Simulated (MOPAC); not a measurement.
# Geometry relaxation, with input and output: CH₄AlBrO₂ (part 1 of 4)

System: CH₄AlBrO₂.
Method: PM6-DH+, closed shell, dispersion DH+ (MOPAC 23.2.5).

The atoms were displaced at random from an optimised geometry.

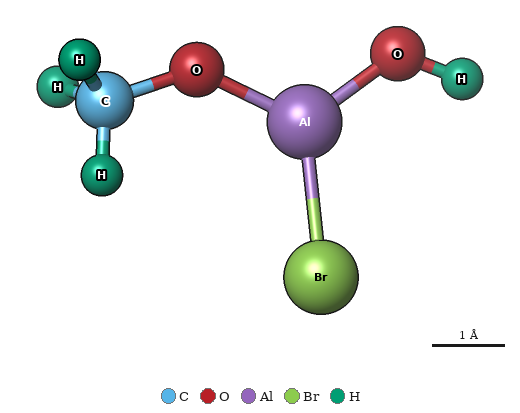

*The input geometry (ball-and-stick view, seen at a tilt). Sticks mark near contacts.*

Bond lengths as drawn: Al–Br 2.23 Å, Al–O 1.68 to 1.69 Å, C–H 1.08 to 1.09 Å, C–O 1.40 Å and H–O 0.98 Å.

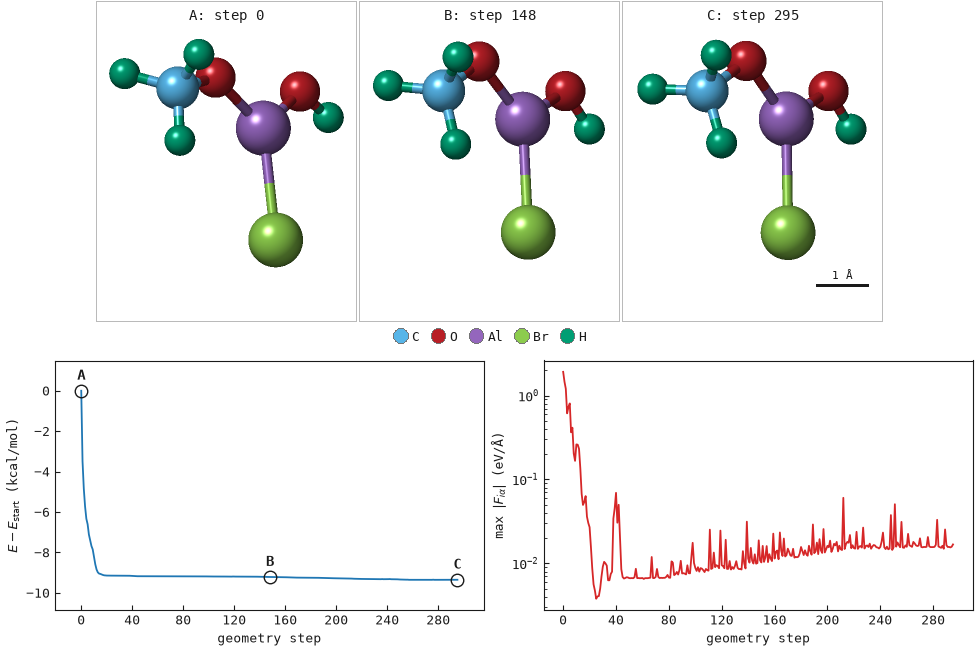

*Frames of the relaxation (ball-and-stick view, seen at a tilt) above the curves, on which the letters mark them (steps are counted from 0).*

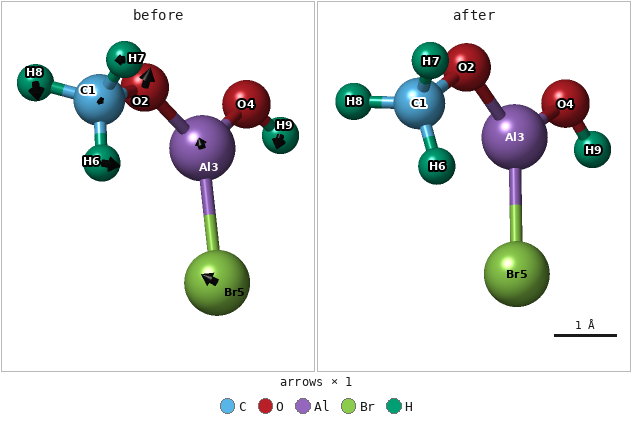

*Before (left) and after (right) the relaxation, at one scale (ball-and-stick view, seen at a tilt). The black arrows give the displacements, at true length.*

Over 295 geometry steps the energy falls by 9.35 kcal/mol. Largest force component: 1.9 eV/Å at the start, 0.017 eV/Å at the end. The largest move after the best rigid fit is that of O2, 0.34 Å. By element the largest moves are O 0.34 Å, H 0.34 Å, Br 0.30 Å, Al 0.19 Å, C 0.09 Å. Among the contacts that change: Al3–O4 1.680 → 1.727 Å, C1–O2 1.403 → 1.444 Å, O2–Al3 1.685 → 1.719 Å, Al3–Br5 2.231 → 2.250 Å. Among the angles that change: C1–O2–Al3 134.9° → 115.1°, Al3–O4–H9 122.4° → 112.3°, O2–C1–H7 108.1° → 103.2°. (Atoms are counted from 1 in the order of the input.)

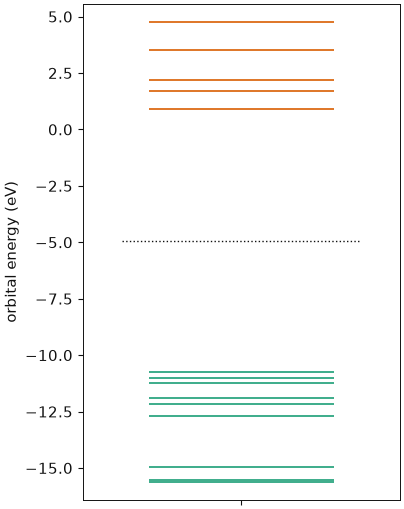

*Orbital energies near the frontier; the dotted line parts filled from empty levels, and levels within 0.02 eV of each other stand side by side.*

Highest filled −10.76 eV, lowest empty 0.91 eV, 11.67 eV apart.

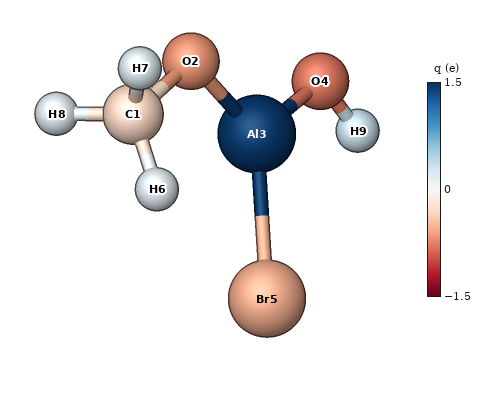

*Mulliken charges, as the colour of each atom (ball-and-stick view, seen at a tilt; atoms are numbered from 1 in the order of the input).*

By element: C −0.30, O −0.79 to −0.67, Al +1.45, Br −0.53 and H +0.16 to +0.33 e.

The input that produced these results follows, with the program's output.

### The input (job.mop)
```
MULLIK DISP GNORM=0.05 PRECISE CYCLES=300 PM6-DH+ AUX(PRECISION=9) THREADS=1
CH4AlBrO2, PM6-DH+

C 0.240630 1 -1.488679 1 -0.844465 1
O -0.018661 1 -0.688484 1 0.278693 1
Al -0.142304 1 0.968902 1 0.556291 1
O -0.478531 1 1.475482 1 2.122918 1
Br 0.106522 1 2.422786 1 -1.117425 1
H 0.400648 1 -0.909254 1 -1.737325 1
H 1.133235 1 -2.080143 1 -0.641089 1
H -0.590291 1 -2.163018 1 -1.000753 1
H -0.566181 1 2.417677 1 2.359368 1
```

Command:
```bash
mopac job.mop
```

### Output
```
MOPAC v23.2.5
PM6-DH+ CALCULATION RESULTS

 *  PM6-DH+    - CORRECT DISPERSION AND HYDROGEN BOND TERMS USING PM6-DH+
 *  PRECISE    - TIGHTER CRITERIA TO BE USED
 *  THREADS=1  - MULTI-THREADING NOT USED
 *  CYCLES=    - DO A MAXIMUM OF 300 STEPS
 *  GNORM      - EXIT WHEN GRADIENT NORM DROPS BELOW 0.050
 *  AUX        - OUTPUT AUXILIARY INFORMATION
 *  DISP       - PRINT DISPERSION AND HYDROGEN BOND ENERGIES
 *  MULLIK     - THE MULLIKEN ANALYSIS TO BE PERFORMED
MULLIK DISP GNORM=0.05 PRECISE CYCLES=300 PM6-DH+ AUX(PRECISION=9) THREADS=1
 CH4AlBrO2, PM6-DH+

   ATOM   CHEMICAL          X               Y               Z
  NUMBER   SYMBOL      (ANGSTROMS)     (ANGSTROMS)     (ANGSTROMS)

     1       C          0.24063000  *  -1.48867900  *  -0.84446500  *
     2       O         -0.01866100  *  -0.68848400  *   0.27869300  *
     3      Al         -0.14230400  *   0.96890200  *   0.55629100  *
     4       O         -0.47853100  *   1.47548200  *   2.12291800  *
     5      Br          0.10652200  *   2.42278600  *  -1.11742500  *
     6       H          0.40064800  *  -0.90925400  *  -1.73732500  *
     7       H          1.13323500  *  -2.08014300  *  -0.64108900  *
     8       H         -0.59029100  *  -2.16301800  *  -1.00075300  *
     9       H         -0.56618100  *   2.41767700  *   2.35936800  *

          CARTESIAN COORDINATES

    NO.       ATOM           X           Y           Z

     1         C          0.2406     -1.4887     -0.8445
     2         O         -0.0187     -0.6885      0.2787
     3        Al         -0.1423      0.9689      0.5563
     4         O         -0.4785      1.4755      2.1229
     5        Br          0.1065      2.4228     -1.1174
     6         H          0.4006     -0.9093     -1.7373
     7         H          1.1332     -2.0801     -0.6411
     8         H         -0.5903     -2.1630     -1.0008
     9         H         -0.5662      2.4177      2.3594

 "Third-Generation Hydrogen-Bonding Corrections for Semiempirical QM Methods and Force Fields"

           Empirical Formula: C H4 O2 Al Br  =     9 atoms

      MOLECULAR POINT GROUP   :   Cs

      RHF CALCULATION, NO. OF DOUBLY OCCUPIED LEVELS = 15

          Geometry optimization using EF

          *********************************************
          *                                           *
          *                 WARNING                   *
          *                                           *
          *********************************************

          Dispersion parameters missing for Aluminum

          *********************************************
          *                                           *
          *              END OF WARNING               *
          *                                           *
          *********************************************

          DIAGONAL MATRIX USED AS START HESSIAN

 CYCLE:     1 TIME:   0.008 TIME LEFT:  2.00D  GRAD.:    89.473 HEAT: -161.9625
 CYCLE:     2 TIME:   0.008 TIME LEFT:  2.00D  GRAD.:    60.024 HEAT: -165.4483
 CYCLE:     3 TIME:   0.004 TIME LEFT:  2.00D  GRAD.:    47.624 HEAT: -166.8063
 CYCLE:     4 TIME:   0.004 TIME LEFT:  2.00D  GRAD.:    26.363 HEAT: -167.6899
 CYCLE:     5 TIME:   0.008 TIME LEFT:  2.00D  GRAD.:    28.280 HEAT: -168.2940
 CYCLE:     6 TIME:   0.004 TIME LEFT:  2.00D  GRAD.:    31.559 HEAT: -168.5669
 CYCLE:     7 TIME:   0.004 TIME LEFT:  2.00D  GRAD.:    14.255 HEAT: -169.0758
 CYCLE:     8 TIME:   0.004 TIME LEFT:  2.00D  GRAD.:    20.009 HEAT: -169.3643
 CYCLE:     9 TIME:   0.004 TIME LEFT:  2.00D  GRAD.:     9.692 HEAT: -169.6438
 CYCLE:    10 TIME:   0.004 TIME LEFT:  2.00D  GRAD.:     7.776 HEAT: -169.8124
[... 276 lines of further cycles ...]
 CYCLE:   287 TIME:   0.004 TIME LEFT:  2.00D  GRAD.:     0.766 HEAT: -171.3144
 CYCLE:   288 TIME:   0.004 TIME LEFT:  2.00D  GRAD.:     0.774 HEAT: -171.3143
 CYCLE:   289 TIME:   0.004 TIME LEFT:  2.00D  GRAD.:     0.770 HEAT: -171.3131
 CYCLE:   290 TIME:   0.008 TIME LEFT:  2.00D  GRAD.:     1.152 HEAT: -171.3109
 CYCLE:   291 TIME:   0.004 TIME LEFT:  2.00D  GRAD.:     0.812 HEAT: -171.3138
 CYCLE:   292 TIME:   0.004 TIME LEFT:  2.00D  GRAD.:     0.766 HEAT: -171.3139
 CYCLE:   293 TIME:   0.004 TIME LEFT:  2.00D  GRAD.:     0.764 HEAT: -171.3139
 CYCLE:   294 TIME:   0.000 TIME LEFT:  2.00D  GRAD.:     0.764 HEAT: -171.3139
 CYCLE:   295 TIME:   0.004 TIME LEFT:  2.00D  GRAD.:     0.765 HEAT: -171.3138
 CYCLE:   296 TIME:   0.008 TIME LEFT:  2.00D  GRAD.:     0.857 HEAT: -171.3116

 HEAT OF FORMATION IS ESSENTIALLY STATIONARY

 -------------------------------------------------------------------------------
 MULLIK DISP GNORM=0.05 PRECISE CYCLES=300 PM6-DH+ AUX(PRECISION=9) THREADS=1
 CH4AlBrO2, PM6-DH+

     GEOMETRY OPTIMISED USING EIGENVECTOR FOLLOWING (EF).
     SCF FIELD WAS ACHIEVED

                              PM6-DH+ CALCULATION

          FINAL HEAT OF FORMATION =       -171.31164 KCAL/MOL =    -716.76790 KJ/MOL

          TOTAL ENERGY            =     -24054.18721 KCAL/MOL = ELECTRONIC ENERGY + CORE-CORE REPULSION
          ENERGY OF ATOMS         =      23883.50296 KCAL/MOL
                              SUM =       -170.68425 KCAL/MOL
          DISPERSION ENERGY       =         -0.62739 KCAL/MOL
                              SUM =       -171.31164 KCAL/MOL = FINAL HEAT OF FORMATION

          TOTAL ENERGY            =      -1043.08828 EV
          ELECTRONIC ENERGY       =      -2860.93124 EV
          CORE-CORE REPULSION     =       1817.84296 EV
          COSMO AREA              =        134.42 SQUARE ANGSTROMS
          COSMO VOLUME            =        125.83 CUBIC ANGSTROMS

          GRADIENT NORM           =          0.85687          =       0.28562 PER ATOM
          IONIZATION POTENTIAL    =         10.761722 EV
          HOMO LUMO ENERGIES (EV) =        -10.762  0.907
          NO. OF FILLED LEVELS    =         15
          MOLECULAR WEIGHT        =        154.9269         POINT GROUP:  C1

          MOLECULAR DIMENSIONS (Angstroms)

            Atom       Atom       Distance
            H     9    H     7     5.70785
           Br     5    O     4     3.17349
            H     7    H     8     1.64987

          SCF CALCULATIONS        =        314

          WALL-CLOCK TIME         =      1.180 SECONDS
          COMPUTATION TIME        =      1.165 SECONDS

   ATOM   CHEMICAL          X               Y               Z
  NUMBER   SYMBOL      (ANGSTROMS)     (ANGSTROMS)     (ANGSTROMS)

     1       C          0.23836554  *  -1.28471007  *  -0.91817001  *
     2       O          0.06452588  *  -0.81595359  *   0.43635024  *
     3      Al         -0.14085102  *   0.88319082  *   0.60065366  *
     4       O         -0.50977833  *   1.56960949  *   2.14227206  *
     5      Br          0.09200941  *   2.30264305  *  -1.12928752  *
     6       H          0.61583963  *  -0.55736846  *  -1.64473799  *
     7       H          0.97157247  *  -2.09895663  *  -0.81084916  *
     8       H         -0.72479591  *  -1.69542023  *  -1.24868136  *
     9       H         -0.56262716  *   2.55892941  *   2.10974351  *

                             CARTESIAN COORDINATES

   1    C        0.238365536    -1.284710069    -0.918170010
   2    O        0.064525881    -0.815953587     0.436350239
   3   Al       -0.140851015     0.883190816     0.600653662
   4    O       -0.509778328     1.569609486     2.142272061
   5   Br        0.092009407     2.302643054    -1.129287520
   6    H        0.615839633    -0.557368464    -1.644737994
   7    H        0.971572471    -2.098956627    -0.810849162
   8    H       -0.724795912    -1.695420235    -1.248681363
   9    H       -0.562627161     2.558929414     2.109743510

           Empirical Formula: C H4 O2 Al Br  =     9 atoms

      MOLECULAR POINT GROUP   :   C1

                  EIGENVALUES
 -29.23238 -28.59001 -27.60855 -24.33245 -17.86689 -16.85685 -15.61693 -15.51973
 -14.94262 -12.69488 -12.17965 -11.91205 -11.22698 -11.02995 -10.76172   0.90670
   1.70318   2.20079   3.52563   4.77459   5.25420   5.40209   5.70207   6.02220
  90.24762  91.31753  91.42304  91.74303  93.08822 115.14571 115.53131 115.53669
 116.35308 116.42671

              NET ATOMIC CHARGES AND DIPOLE CONTRIBUTIONS

  ATOM NO.   TYPE          CHARGE      No. of ELECS.   s-Pop       p-Pop       d-Pop
    1          C          -0.159383        4.1594     1.08878     3.07060
    2          O          -0.528217        6.5282     1.85232     4.67590
    3         Al           0.943701        2.0563     0.76765     1.20795     0.08069
    4          O          -0.642968        6.6430     1.81975     4.82322
    5         Br          -0.345539        7.3455     1.98521     5.35616     0.00417
    6          H           0.128947        0.8711     0.87105
    7          H           0.144737        0.8553     0.85526
    8          H           0.132706        0.8673     0.86729
    9          H           0.326015        0.6740     0.67398
 DIPOLE           X         Y         Z       TOTAL
 POINT-CHG.     0.151    -0.490    -1.498     1.583
 HYBRID        -0.001     0.690    -0.176     0.712
 SUM            0.150     0.200    -1.674     1.692

          ATOMIC ORBITAL ELECTRON POPULATIONS

     Atom    s        px        py        pz      x^2-y^2     xz        z^2       yz        xy
    1  C   1.08878   1.13845   1.08107   0.85108
    2  O   1.85232   1.87604   1.47230   1.32756
    3 Al   0.76765   0.24253   0.50420   0.46122   0.01506   0.01009   0.01889   0.02516   0.01149
    4  O   1.81975   1.88501   1.38389   1.55432
    5 Br   1.98521   1.94425   1.75202   1.65989   0.00075   0.00028   0.00106   0.00189   0.00019
    6  H   0.87105
    7  H   0.85526
    8  H   0.86729
    9  H   0.67398

           MULLIKEN POPULATION ANALYSIS

        MULLIKEN POPULATIONS AND CHARGES

      NO.  ATOM   POPULATION      CHARGE
        1    C     4.301505     -0.301505
        2    O     6.666329     -0.666329
        3   Al     1.549783      1.450217
        4    O     6.793646     -0.793646
        5   Br     7.530320     -0.530320
        6    H     0.843875      0.156125
        7    H     0.812608      0.187392
        8    H     0.827792      0.172208
        9    H     0.674142      0.325858

 *                    *
 * JOB ENDED NORMALLY *
 *                    *

 TOTAL JOB TIME:             1.18 SECONDS

 == MOPAC DONE ==
```

### Trajectory as extended XYZ (Å, eV, eV/Å), 86 of the 296 frames kept, from step=0 to step=295
```
9
Properties=species:S:1:pos:R:3:forces:R:3 step=0 energy=-7.02336
C     0.2406   -1.4887   -0.8445    0.3410   0.7613  -0.7496
O    -0.0187   -0.6885    0.2787   -0.2414  -1.7790   1.4345
Al   -0.1423    0.9689    0.5563    0.2859   0.5213  -1.7176
O    -0.4785    1.4755    2.1229   -0.3745   0.0603   1.9199
Br    0.1065    2.4228   -1.1174    0.0491   0.2532  -0.2670
H     0.4006   -0.9093   -1.7373    0.1019   0.2786  -0.6047
H     1.1332   -2.0801   -0.6411    0.2588  -0.0350   0.3085
H    -0.5903   -2.1630   -1.0008   -0.5232  -0.1347   0.2032
H    -0.5662    2.4177    2.3594    0.1023   0.0740  -0.5271
9
Properties=species:S:1:pos:R:3:forces:R:3 step=3 energy=-7.27172
C     0.2446   -1.4547   -0.8522    0.0066   0.1372  -0.4548
O    -0.0306   -0.7551    0.3650   -0.0414  -0.2698   0.1662
Al   -0.1398    0.9520    0.5289    0.0166   0.1358  -0.1915
O    -0.4822    1.4507    2.1583    0.0423   0.0083  -0.2029
Br    0.1111    2.4538   -1.1434   -0.0445  -0.3421   0.3324
H     0.4028   -0.8789   -1.7898   -0.1086   0.0113   0.6145
H     1.1361   -2.0698   -0.6335   -0.0050   0.1999  -0.0049
H    -0.6053   -2.1546   -0.9911    0.0627   0.2854   0.0576
H    -0.5616    2.4261    2.3096    0.0712  -0.1660  -0.3167
9
Properties=species:S:1:pos:R:3:forces:R:3 step=7 energy=-7.34433
C     0.2401   -1.4219   -0.8418   -0.0192  -0.3786   0.0775
O    -0.0379   -0.7885    0.4135    0.0087  -0.2546   0.0007
Al   -0.1344    0.9146    0.5049    0.0081   0.3680  -0.1432
O    -0.4700    1.4477    2.1163   -0.0019   0.1181  -0.0470
Br    0.1077    2.4611   -1.1283   -0.0328  -0.4145   0.2702
H     0.3944   -0.8039   -1.7179   -0.0121   0.2633  -0.0641
H     1.1416   -2.0316   -0.6463   -0.0377   0.0833  -0.0638
H    -0.6156   -2.1071   -1.0005    0.0884   0.1335  -0.0426
H    -0.5501    2.4268    2.1883   -0.0014   0.0815   0.0123
9
Properties=species:S:1:pos:R:3:forces:R:3 step=10 energy=-7.37996
C     0.2429   -1.4069   -0.8586    0.0031   0.1920  -0.1142
O    -0.0370   -0.8138    0.4195   -0.0246   0.1501   0.0999
Al   -0.1331    0.9036    0.5156   -0.0238  -0.2620   0.1026
O    -0.4705    1.4970    2.1042   -0.0117  -0.0076   0.0618
Br    0.1048    2.4275   -1.1111    0.0195  -0.1547  -0.0468
H     0.3883   -0.7091   -1.6919    0.0130  -0.0923   0.0003
H     1.1525   -2.0074   -0.6953   -0.0537   0.0278  -0.0628
H    -0.6159   -2.0677   -1.0608    0.0747   0.0353  -0.0181
H    -0.5467    2.4761    2.1451    0.0035   0.1114  -0.0228
9
Properties=species:S:1:pos:R:3:forces:R:3 step=14 energy=-7.41556
C     0.2485   -1.3212   -0.9137   -0.0210  -0.0036   0.0289
O    -0.0311   -0.8354    0.4165    0.0213  -0.0109   0.0228
Al   -0.1414    0.8700    0.5876   -0.0218   0.0307  -0.0483
O    -0.4809    1.5895    2.1212   -0.0056   0.0105   0.0291
Br    0.1069    2.3367   -1.1025    0.0166  -0.0673  -0.0357
H     0.3858   -0.5762   -1.7005    0.0209   0.0435  -0.0338
H     1.1561   -1.9327   -0.8108    0.0356   0.0328   0.0176
H    -0.5981   -1.9749   -1.1641   -0.0517   0.0019  -0.0075
H    -0.5423    2.5797    2.0574    0.0057  -0.0376   0.0269
9
Properties=species:S:1:pos:R:3:forces:R:3 step=17 energy=-7.41853
C     0.2456   -1.3032   -0.9182    0.0272   0.0196  -0.0151
O    -0.0261   -0.8281    0.4178   -0.0247   0.0182  -0.0112
Al   -0.1495    0.8763    0.5944   -0.0026   0.0032   0.0121
O    -0.4826    1.5848    2.1357   -0.0027  -0.0276  -0.0242
Br    0.1108    2.3178   -1.1124    0.0048  -0.0065  -0.0421
H     0.3896   -0.5559   -1.7075   -0.0262   0.0027   0.0634
H     1.1603   -1.9037   -0.8140    0.0127  -0.0306  -0.0204
H    -0.6031   -1.9546   -1.1737    0.0089   0.0236   0.0169
H    -0.5407    2.5738    2.0826    0.0026  -0.0026   0.0205
```
